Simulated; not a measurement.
# Molecular dynamics, with input and output: BH₂BrClF (part 1 of 3)

BH₂BrClF, computed with RHF/def2-SVP.

It belongs to a series of runs on one base structure; here: dynamics from the highest image of the converged band. Figures and captions count atoms from 1; the log counts them from 0 in places.

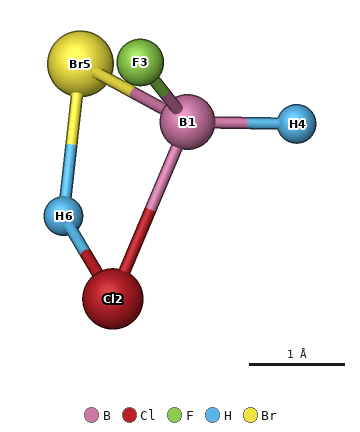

Figure 1. The starting structure (ball-and-stick view, seen at an oblique angle; atoms are numbered from 1 in the order of the input). Bond lengths as drawn: Br–H 1.71 Å, B–Br 2.26 Å, B–Cl 2.02 Å, B–F 1.30 Å, B–H 1.18 Å and Cl–H 1.54 Å.

Summary

| quantity | value |
| --- | --- |
| outcome | finished |
| mean temperature over the second half | 2682 K |
| trajectory | 200 steps, 100 fs |
| ensemble | nve |
| temperature in the input | 100.0 K |
| time step | 0.5 fs |
| potential energy (last step) | −85899.2922 eV |
| mean-field energy (last step) | −85899.2922 eV |
| largest force (length of the vector) (last step) | 1.019 eV/Å |
| hardware | 1 thread of Arm Neoverse V1, 24 GiB of memory available, shared host |
| wall time | 6.2 min |
| peak memory | 0.17 GiB |

Remarks

So short a trajectory is not equilibrated.

Input file
```yaml
crystal:
  periodic: [false, false, false]
  atoms:
    - { symbol: B, position_ang: [0.019597, 0.198974, 0.063008] }
    - { symbol: Cl, position_ang: [0.014449, -0.219251, 2.044209] }
    - { symbol: F, position_ang: [1.154283, -0.162092, -0.469288] }
    - { symbol: H, position_ang: [-1.042945, -0.026312, -0.405784] }
    - { symbol: Br, position_ang: [0.077554, 2.415556, 0.522844] }
    - { symbol: H, position_ang: [0.05576, 1.306125, 1.828313] }
basis:
  gaussian: { orbitals: def2-SVP }
hamiltonian:
  xc: hf
md:
  timestep: 0.5
  n_steps: 200
  ensemble: nve
  temperature: 100.0
  initial_velocities: maxwell_boltzmann
  seed: 8561
```

Run as:
```bash
dft run input.yaml --threads 1 --pin off --max-ram 2048MiB --backend cpu --events-out ev --progress --plain --runs-dir out
```

Output
```
Engine: dft, aarch64-unknown-linux-gnu
Functional definition: HF
  exchange = exact_x
  correlation = 0
919 factors; integrals over basis functions are off by at most 3.2e-4 eV
mean field evaluation 1: about -85895.8948 eV, gradient 2.6e1 eV
mean field evaluation 2: about -85895.9937 eV, gradient 2.6e1 eV
mean field evaluation 4: about -85897.6034 eV, gradient 2.1e0 eV
mean field evaluation 8: about -85897.6283 eV, gradient 2.1e-4 eV
mean field -85897.62825928 eV, -3156.6796150250 hartree, gradient 3.1e-5 eV, S^2 0.000000; 0 other end points of the search recorded, 0 dependent functions left out
the calculation of the forces begins
reference -85897.62825928 eV, -3156.6796150250 hartree; 34, 34 occupied and 54, 54 virtual orbitals, 919 factors
md step     0: t =     0.00 fs  T =   100.0 K  F+E_penalty+E_count = -85897.62825928 eV  E_kin = 0.051704 eV  conserved = -85897.57655528 eV  (35 SCF iters)
these checks for a lower state are left out or cut short: starts, cluster_reference, orbital_swaps, neighbouring_geometries, increment
919 factors; integrals over basis functions are off by at most 3.1e-4 eV
mean field evaluation 16: about -85897.6280 eV, gradient 7.4e-3 eV
mean field -85897.62800786 eV, -3156.6796057854 hartree, gradient 7.7e-5 eV, S^2 0.000000; 0 other end points of the search recorded, 0 dependent functions left out
the calculation of the forces begins
reference -85897.62800786 eV, -3156.6796057854 hartree; 34, 34 occupied and 54, 54 virtual orbitals, 919 factors
md step     1: t =     0.50 fs  T =    99.5 K  F+E_penalty+E_count = -85897.62800786 eV  E_kin = 0.051454 eV  conserved = -85897.57655435 eV  (35 SCF iters)
[... from here on the SCF iterations and repeated set-up lines of each step are left out, up to the last step ...]
md step     2: t =     1.00 fs  T =    98.1 K  F+E_penalty+E_count = -85897.62726733 eV  E_kin = 0.050715 eV  conserved = -85897.57655186 eV  (35 SCF iters)
md step     3: t =     1.50 fs  T =    95.8 K  F+E_penalty+E_count = -85897.62607670 eV  E_kin = 0.049529 eV  conserved = -85897.57654801 eV  (35 SCF iters)
md step     4: t =     2.00 fs  T =    92.7 K  F+E_penalty+E_count = -85897.62449679 eV  E_kin = 0.047954 eV  conserved = -85897.57654305 eV  (35 SCF iters)
md step     5: t =     2.50 fs  T =    89.1 K  F+E_penalty+E_count = -85897.62260596 eV  E_kin = 0.046069 eV  conserved = -85897.57653733 eV  (35 SCF iters)
md step     6: t =     3.00 fs  T =    85.0 K  F+E_penalty+E_count = -85897.62049462 eV  E_kin = 0.043963 eV  conserved = -85897.57653124 eV  (35 SCF iters)
md step     7: t =     3.50 fs  T =    80.7 K  F+E_penalty+E_count = -85897.61825917 eV  E_kin = 0.041734 eV  conserved = -85897.57652519 eV  (35 SCF iters)
md step     8: t =     4.00 fs  T =    76.4 K  F+E_penalty+E_count = -85897.61599584 eV  E_kin = 0.039476 eV  conserved = -85897.57651947 eV  (35 SCF iters)
md step     9: t =     4.50 fs  T =    72.1 K  F+E_penalty+E_count = -85897.61379536 eV  E_kin = 0.037281 eV  conserved = -85897.57651440 eV  (35 SCF iters)
md step    10: t =     5.00 fs  T =    68.1 K  F+E_penalty+E_count = -85897.61173827 eV  E_kin = 0.035228 eV  conserved = -85897.57651022 eV  (35 SCF iters)
md step    11: t =     5.50 fs  T =    64.6 K  F+E_penalty+E_count = -85897.60989132 eV  E_kin = 0.033384 eV  conserved = -85897.57650704 eV  (35 SCF iters)
md step    12: t =     6.00 fs  T =    61.5 K  F+E_penalty+E_count = -85897.60830505 eV  E_kin = 0.031800 eV  conserved = -85897.57650500 eV  (36 SCF iters)
md step    13: t =     6.50 fs  T =    59.0 K  F+E_penalty+E_count = -85897.60701210 eV  E_kin = 0.030508 eV  conserved = -85897.57650414 eV  (35 SCF iters)
md step    14: t =     7.00 fs  T =    57.1 K  F+E_penalty+E_count = -85897.60602629 eV  E_kin = 0.029522 eV  conserved = -85897.57650448 eV  (35 SCF iters)
md step    15: t =     7.50 fs  T =    55.8 K  F+E_penalty+E_count = -85897.60534234 eV  E_kin = 0.028836 eV  conserved = -85897.57650601 eV  (36 SCF iters)
md step    16: t =     8.00 fs  T =    55.0 K  F+E_penalty+E_count = -85897.60493622 eV  E_kin = 0.028428 eV  conserved = -85897.57650858 eV  (35 SCF iters)
md step    17: t =     8.50 fs  T =    54.6 K  F+E_penalty+E_count = -85897.60476647 eV  E_kin = 0.028254 eV  conserved = -85897.57651213 eV  (35 SCF iters)
md step    18: t =     9.00 fs  T =    54.7 K  F+E_penalty+E_count = -85897.60477628 eV  E_kin = 0.028260 eV  conserved = -85897.57651646 eV  (35 SCF iters)
md step    19: t =     9.50 fs  T =    54.9 K  F+E_penalty+E_count = -85897.60489694 eV  E_kin = 0.028376 eV  conserved = -85897.57652133 eV  (57 SCF iters)
md step    20: t =    10.00 fs  T =    55.2 K  F+E_penalty+E_count = -85897.60505220 eV  E_kin = 0.028526 eV  conserved = -85897.57652609 eV  (35 SCF iters)
md step    21: t =    10.50 fs  T =    55.4 K  F+E_penalty+E_count = -85897.60516480 eV  E_kin = 0.028634 eV  conserved = -85897.57653071 eV  (35 SCF iters)
md step    22: t =    11.00 fs  T =    55.4 K  F+E_penalty+E_count = -85897.60516165 eV  E_kin = 0.028627 eV  conserved = -85897.57653465 eV  (35 SCF iters)
md step    23: t =    11.50 fs  T =    55.0 K  F+E_penalty+E_count = -85897.60498051 eV  E_kin = 0.028443 eV  conserved = -85897.57653760 eV  (35 SCF iters)
md step    24: t =    12.00 fs  T =    54.2 K  F+E_penalty+E_count = -85897.60457507 eV  E_kin = 0.028036 eV  conserved = -85897.57653931 eV  (35 SCF iters)
md step    25: t =    12.50 fs  T =    53.0 K  F+E_penalty+E_count = -85897.60391873 eV  E_kin = 0.027379 eV  conserved = -85897.57653966 eV  (35 SCF iters)
md step    26: t =    13.00 fs  T =    51.2 K  F+E_penalty+E_count = -85897.60300638 eV  E_kin = 0.026468 eV  conserved = -85897.57653867 eV  (35 SCF iters)
md step    27: t =    13.50 fs  T =    49.0 K  F+E_penalty+E_count = -85897.60185425 eV  E_kin = 0.025318 eV  conserved = -85897.57653647 eV  (35 SCF iters)
md step    28: t =    14.00 fs  T =    46.3 K  F+E_penalty+E_count = -85897.60049786 eV  E_kin = 0.023965 eV  conserved = -85897.57653327 eV  (35 SCF iters)
md step    29: t =    14.50 fs  T =    43.4 K  F+E_penalty+E_count = -85897.59898859 eV  E_kin = 0.022459 eV  conserved = -85897.57652934 eV  (35 SCF iters)
md step    30: t =    15.00 fs  T =    40.4 K  F+E_penalty+E_count = -85897.59738951 eV  E_kin = 0.020865 eV  conserved = -85897.57652497 eV  (35 SCF iters)
md step    31: t =    15.50 fs  T =    37.2 K  F+E_penalty+E_count = -85897.59577085 eV  E_kin = 0.019250 eV  conserved = -85897.57652039 eV  (35 SCF iters)
md step    32: t =    16.00 fs  T =    34.2 K  F+E_penalty+E_count = -85897.59420593 eV  E_kin = 0.017690 eV  conserved = -85897.57651585 eV  (34 SCF iters)
md step    33: t =    16.50 fs  T =    31.4 K  F+E_penalty+E_count = -85897.59276746 eV  E_kin = 0.016256 eV  conserved = -85897.57651154 eV  (34 SCF iters)
md step    34: t =    17.00 fs  T =    29.0 K  F+E_penalty+E_count = -85897.59152435 eV  E_kin = 0.015017 eV  conserved = -85897.57650742 eV  (35 SCF iters)
md step    35: t =    17.50 fs  T =    27.1 K  F+E_penalty+E_count = -85897.59053986 eV  E_kin = 0.014036 eV  conserved = -85897.57650396 eV  (35 SCF iters)
md step    36: t =    18.00 fs  T =    25.9 K  F+E_penalty+E_count = -85897.58986850 eV  E_kin = 0.013367 eV  conserved = -85897.57650120 eV  (35 SCF iters)
md step    37: t =    18.50 fs  T =    25.2 K  F+E_penalty+E_count = -85897.58955429 eV  E_kin = 0.013055 eV  conserved = -85897.57649924 eV  (35 SCF iters)
md step    38: t =    19.00 fs  T =    25.4 K  F+E_penalty+E_count = -85897.58962861 eV  E_kin = 0.013130 eV  conserved = -85897.57649820 eV  (35 SCF iters)
md step    39: t =    19.50 fs  T =    26.3 K  F+E_penalty+E_count = -85897.59010808 eV  E_kin = 0.013610 eV  conserved = -85897.57649820 eV  (35 SCF iters)
md step    40: t =    20.00 fs  T =    28.0 K  F+E_penalty+E_count = -85897.59099277 eV  E_kin = 0.014494 eV  conserved = -85897.57649920 eV  (35 SCF iters)
md step    41: t =    20.50 fs  T =    30.5 K  F+E_penalty+E_count = -85897.59226572 eV  E_kin = 0.015764 eV  conserved = -85897.57650132 eV  (35 SCF iters)
md step    42: t =    21.00 fs  T =    33.6 K  F+E_penalty+E_count = -85897.59389310 eV  E_kin = 0.017389 eV  conserved = -85897.57650434 eV  (36 SCF iters)
md step    43: t =    21.50 fs  T =    37.4 K  F+E_penalty+E_count = -85897.59582695 eV  E_kin = 0.019319 eV  conserved = -85897.57650797 eV  (36 SCF iters)
md step    44: t =    22.00 fs  T =    41.6 K  F+E_penalty+E_count = -85897.59800969 eV  E_kin = 0.021498 eV  conserved = -85897.57651181 eV  (36 SCF iters)
md step    45: t =    22.50 fs  T =    46.2 K  F+E_penalty+E_count = -85897.60038065 eV  E_kin = 0.023865 eV  conserved = -85897.57651534 eV  (36 SCF iters)
md step    46: t =    23.00 fs  T =    51.0 K  F+E_penalty+E_count = -85897.60288414 eV  E_kin = 0.026366 eV  conserved = -85897.57651799 eV  (35 SCF iters)
md step    47: t =    23.50 fs  T =    56.0 K  F+E_penalty+E_count = -85897.60547853 eV  E_kin = 0.028959 eV  conserved = -85897.57651917 eV  (36 SCF iters)
md step    48: t =    24.00 fs  T =    61.2 K  F+E_penalty+E_count = -85897.60814563 eV  E_kin = 0.031627 eV  conserved = -85897.57651839 eV  (36 SCF iters)
md step    49: t =    24.50 fs  T =    66.5 K  F+E_penalty+E_count = -85897.61089948 eV  E_kin = 0.034384 eV  conserved = -85897.57651500 eV  (36 SCF iters)
md step    50: t =    25.00 fs  T =    72.1 K  F+E_penalty+E_count = -85897.61379504 eV  E_kin = 0.037286 eV  conserved = -85897.57650858 eV  (36 SCF iters)
md step    51: t =    25.50 fs  T =    78.2 K  F+E_penalty+E_count = -85897.61693580 eV  E_kin = 0.040437 eV  conserved = -85897.57649867 eV  (36 SCF iters)
md step    52: t =    26.00 fs  T =    85.1 K  F+E_penalty+E_count = -85897.62048108 eV  E_kin = 0.043996 eV  conserved = -85897.57648482 eV  (56 SCF iters)
md step    53: t =    26.50 fs  T =    93.2 K  F+E_penalty+E_count = -85897.62465317 eV  E_kin = 0.048187 eV  conserved = -85897.57646643 eV  (35 SCF iters)
md step    54: t =    27.00 fs  T =   103.1 K  F+E_penalty+E_count = -85897.62974508 eV  E_kin = 0.053302 eV  conserved = -85897.57644343 eV  (35 SCF iters)
md step    55: t =    27.50 fs  T =   115.5 K  F+E_penalty+E_count = -85897.63612634 eV  E_kin = 0.059711 eV  conserved = -85897.57641538 eV  (35 SCF iters)
md step    56: t =    28.00 fs  T =   131.3 K  F+E_penalty+E_count = -85897.64424870 eV  E_kin = 0.067866 eV  conserved = -85897.57638253 eV  (35 SCF iters)
md step    57: t =    28.50 fs  T =   151.4 K  F+E_penalty+E_count = -85897.65464535 eV  E_kin = 0.078300 eV  conserved = -85897.57634568 eV  (35 SCF iters)
md step    58: t =    29.00 fs  T =   177.2 K  F+E_penalty+E_count = -85897.66792024 eV  E_kin = 0.091613 eV  conserved = -85897.57630704 eV  (35 SCF iters)
md step    59: t =    29.50 fs  T =   209.7 K  F+E_penalty+E_count = -85897.68471747 eV  E_kin = 0.108447 eV  conserved = -85897.57627056 eV  (35 SCF iters)
md step    60: t =    30.00 fs  T =   250.3 K  F+E_penalty+E_count = -85897.70566219 eV  E_kin = 0.129418 eV  conserved = -85897.57624442 eV  (35 SCF iters)
md step    61: t =    30.50 fs  T =   299.8 K  F+E_penalty+E_count = -85897.73125399 eV  E_kin = 0.155015 eV  conserved = -85897.57623931 eV  (34 SCF iters)
md step    62: t =    31.00 fs  T =   358.7 K  F+E_penalty+E_count = -85897.76171118 eV  E_kin = 0.185441 eV  conserved = -85897.57626986 eV  (34 SCF iters)
md step    63: t =    31.50 fs  T =   426.3 K  F+E_penalty+E_count = -85897.79676524 eV  E_kin = 0.220413 eV  conserved = -85897.57635196 eV  (35 SCF iters)
md step    64: t =    32.00 fs  T =   500.8 K  F+E_penalty+E_count = -85897.83544346 eV  E_kin = 0.258947 eV  conserved = -85897.57649681 eV  (35 SCF iters)
md step    65: t =    32.50 fs  T =   578.7 K  F+E_penalty+E_count = -85897.87592717 eV  E_kin = 0.299227 eV  conserved = -85897.57670061 eV  (35 SCF iters)
md step    66: t =    33.00 fs  T =   655.1 K  F+E_penalty+E_count = -85897.91563461 eV  E_kin = 0.338702 eV  conserved = -85897.57693217 eV  (33 SCF iters)
md step    67: t =    33.50 fs  T =   724.5 K  F+E_penalty+E_count = -85897.95170460 eV  E_kin = 0.374580 eV  conserved = -85897.57712495 eV  (34 SCF iters)
md step    68: t =    34.00 fs  T =   782.9 K  F+E_penalty+E_count = -85897.98197631 eV  E_kin = 0.404790 eV  conserved = -85897.57718668 eV  (33 SCF iters)
md step    69: t =    34.50 fs  T =   830.2 K  F+E_penalty+E_count = -85898.00629536 eV  E_kin = 0.429255 eV  conserved = -85897.57704025 eV  (33 SCF iters)
md step    70: t =    35.00 fs  T =   872.0 K  F+E_penalty+E_count = -85898.02754327 eV  E_kin = 0.450857 eV  conserved = -85897.57668650 eV  (34 SCF iters)
md step    71: t =    35.50 fs  T =   919.1 K  F+E_penalty+E_count = -85898.05148328 eV  E_kin = 0.475230 eV  conserved = -85897.57625302 eV  (33 SCF iters)
md step    72: t =    36.00 fs  T =   984.1 K  F+E_penalty+E_count = -85898.08479354 eV  E_kin = 0.508829 eV  conserved = -85897.57596418 eV  (33 SCF iters)
md step    73: t =    36.50 fs  T =  1074.9 K  F+E_penalty+E_count = -85898.13178997 eV  E_kin = 0.555773 eV  conserved = -85897.57601673 eV  (33 SCF iters)
md step    74: t =    37.00 fs  T =  1189.8 K  F+E_penalty+E_count = -85898.19164016 eV  E_kin = 0.615199 eV  conserved = -85897.57644073 eV  (33 SCF iters)
md step    75: t =    37.50 fs  T =  1317.0 K  F+E_penalty+E_count = -85898.25800347 eV  E_kin = 0.680932 eV  conserved = -85897.57707137 eV  (33 SCF iters)
md step    76: t =    38.00 fs  T =  1438.6 K  F+E_penalty+E_count = -85898.32150936 eV  E_kin = 0.743818 eV  conserved = -85897.57769184 eV  (33 SCF iters)
md step    77: t =    38.50 fs  T =  1538.1 K  F+E_penalty+E_count = -85898.37332253 eV  E_kin = 0.795279 eV  conserved = -85897.57804358 eV  (34 SCF iters)
md step    78: t =    39.00 fs  T =  1605.5 K  F+E_penalty+E_count = -85898.40822244 eV  E_kin = 0.830121 eV  conserved = -85897.57810138 eV  (33 SCF iters)
md step    79: t =    39.50 fs  T =  1639.2 K  F+E_penalty+E_count = -85898.42543585 eV  E_kin = 0.847519 eV  conserved = -85897.57791677 eV  (35 SCF iters)
md step    80: t =    40.00 fs  T =  1644.7 K  F+E_penalty+E_count = -85898.42795978 eV  E_kin = 0.850368 eV  conserved = -85897.57759156 eV  (35 SCF iters)
md step    81: t =    40.50 fs  T =  1632.0 K  F+E_penalty+E_count = -85898.42104528 eV  E_kin = 0.843820 eV  conserved = -85897.57722518 eV  (34 SCF iters)
md step    82: t =    41.00 fs  T =  1612.6 K  F+E_penalty+E_count = -85898.41065625 eV  E_kin = 0.833766 eV  conserved = -85897.57689053 eV  (35 SCF iters)
md step    83: t =    41.50 fs  T =  1596.9 K  F+E_penalty+E_count = -85898.40229866 eV  E_kin = 0.825668 eV  conserved = -85897.57663074 eV  (35 SCF iters)
md step    84: t =    42.00 fs  T =  1593.4 K  F+E_penalty+E_count = -85898.40030112 eV  E_kin = 0.823829 eV  conserved = -85897.57647192 eV  (35 SCF iters)
md step    85: t =    42.50 fs  T =  1607.2 K  F+E_penalty+E_count = -85898.40741970 eV  E_kin = 0.831010 eV  conserved = -85897.57641010 eV  (55 SCF iters)
md step    86: t =    43.00 fs  T =  1640.6 K  F+E_penalty+E_count = -85898.42472404 eV  E_kin = 0.848273 eV  conserved = -85897.57645065 eV  (35 SCF iters)
md step    87: t =    43.50 fs  T =  1692.3 K  F+E_penalty+E_count = -85898.45155783 eV  E_kin = 0.874969 eV  conserved = -85897.57658920 eV  (35 SCF iters)
md step    88: t =    44.00 fs  T =  1757.7 K  F+E_penalty+E_count = -85898.48561287 eV  E_kin = 0.908797 eV  conserved = -85897.57681557 eV  (35 SCF iters)
md step    89: t =    44.50 fs  T =  1829.6 K  F+E_penalty+E_count = -85898.52310954 eV  E_kin = 0.946002 eV  conserved = -85897.57710785 eV  (34 SCF iters)
md step    90: t =    45.00 fs  T =  1898.8 K  F+E_penalty+E_count = -85898.55917226 eV  E_kin = 0.981748 eV  conserved = -85897.57742467 eV  (35 SCF iters)
md step    91: t =    45.50 fs  T =  1955.0 K  F+E_penalty+E_count = -85898.58851309 eV  E_kin = 1.010815 eV  conserved = -85897.57769816 eV  (35 SCF iters)
md step    92: t =    46.00 fs  T =  1989.5 K  F+E_penalty+E_count = -85898.60650785 eV  E_kin = 1.028669 eV  conserved = -85897.57783836 eV  (35 SCF iters)
md step    93: t =    46.50 fs  T =  1997.6 K  F+E_penalty+E_count = -85898.61058734 eV  E_kin = 1.032832 eV  conserved = -85897.57775581 eV  (34 SCF iters)
md step    94: t =    47.00 fs  T =  1980.8 K  F+E_penalty+E_count = -85898.60156989 eV  E_kin = 1.024159 eV  conserved = -85897.57741081 eV  (34 SCF iters)
md step    95: t =    47.50 fs  T =  1948.3 K  F+E_penalty+E_count = -85898.58420990 eV  E_kin = 1.007341 eV  conserved = -85897.57686926 eV  (34 SCF iters)
md step    96: t =    48.00 fs  T =  1914.5 K  F+E_penalty+E_count = -85898.56617987 eV  E_kin = 0.989862 eV  conserved = -85897.57631814 eV  (34 SCF iters)
md step    97: t =    48.50 fs  T =  1894.1 K  F+E_penalty+E_count = -85898.55532174 eV  E_kin = 0.979327 eV  conserved = -85897.57599428 eV  (34 SCF iters)
md step    98: t =    49.00 fs  T =  1895.8 K  F+E_penalty+E_count = -85898.55622621 eV  E_kin = 0.980179 eV  conserved = -85897.57604742 eV  (35 SCF iters)
md step    99: t =    49.50 fs  T =  1917.9 K  F+E_penalty+E_count = -85898.56807461 eV  E_kin = 0.991645 eV  conserved = -85897.57643008 eV  (35 SCF iters)
md step   100: t =    50.00 fs  T =  1950.0 K  F+E_penalty+E_count = -85898.58520475 eV  E_kin = 1.008240 eV  conserved = -85897.57696433 eV  (34 SCF iters)
md step   101: t =    50.50 fs  T =  1977.5 K  F+E_penalty+E_count = -85898.59988175 eV  E_kin = 1.022471 eV  conserved = -85897.57741084 eV  (34 SCF iters)
md step   102: t =    51.00 fs  T =  1988.3 K  F+E_penalty+E_count = -85898.60567169 eV  E_kin = 1.028044 eV  conserved = -85897.57762803 eV  (34 SCF iters)
md step   103: t =    51.50 fs  T =  1976.6 K  F+E_penalty+E_count = -85898.59955126 eV  E_kin = 1.021957 eV  conserved = -85897.57759467 eV  (40 SCF iters)
md step   104: t =    52.00 fs  T =  1943.6 K  F+E_penalty+E_count = -85898.58227149 eV  E_kin = 1.004894 eV  conserved = -85897.57737748 eV  (41 SCF iters)
md step   105: t =    52.50 fs  T =  1896.1 K  F+E_penalty+E_count = -85898.55743359 eV  E_kin = 0.980367 eV  conserved = -85897.57706692 eV  (41 SCF iters)
```
